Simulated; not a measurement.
# Sb on the Ga site in GaN: how the atoms around it move

Sb on the Ga site in GaN, a crystal with space group F4̄3m: neutral, in a supercell of 54 atoms whose total spin moment was set to 2 μB. The atoms were relaxed with r²SCAN.

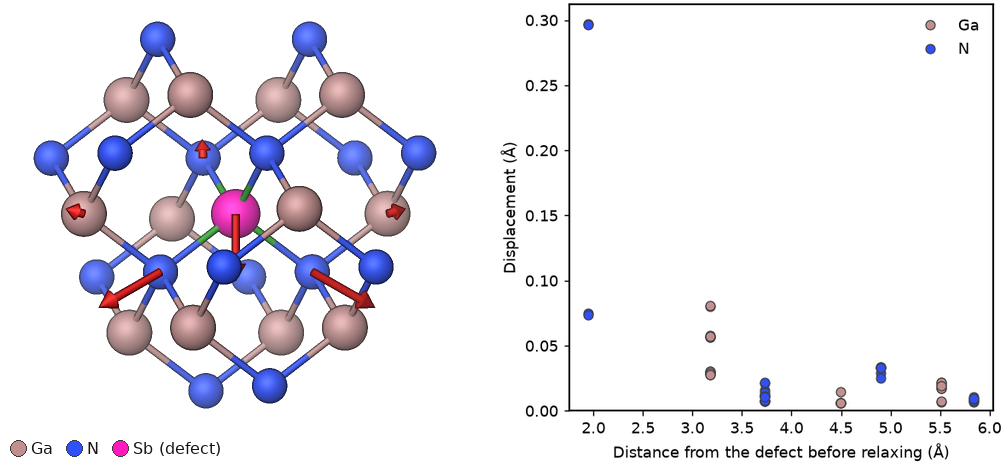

Left: the surroundings of the defect before relaxing, with arrows 5 times as long as the displacements. Right: how far each other atom moves.

The nearest neighbours of the Sb atom are four N. Their distance from it grows from 1.95 to 2.14 Å on average. They don't all do so alike: afterwards they lie between 2.11 and 2.17 Å away. Sb itself leaves the site's centre by 0.26 Å. The largest displacement of another atom is 0.30 Å; beyond 4.8 Å, half the shortest distance between a defect and its periodic image, no atom moves by more than 0.04 Å.

Cost of the run (relaxation of atoms, r2SCAN, spin-polarised, Ga26SbN27, 54 atoms, k-mesh 2×2×2, cutoff 500 eV): 27 min of wall time on 4 threads of Arm Neoverse V2, shared host.
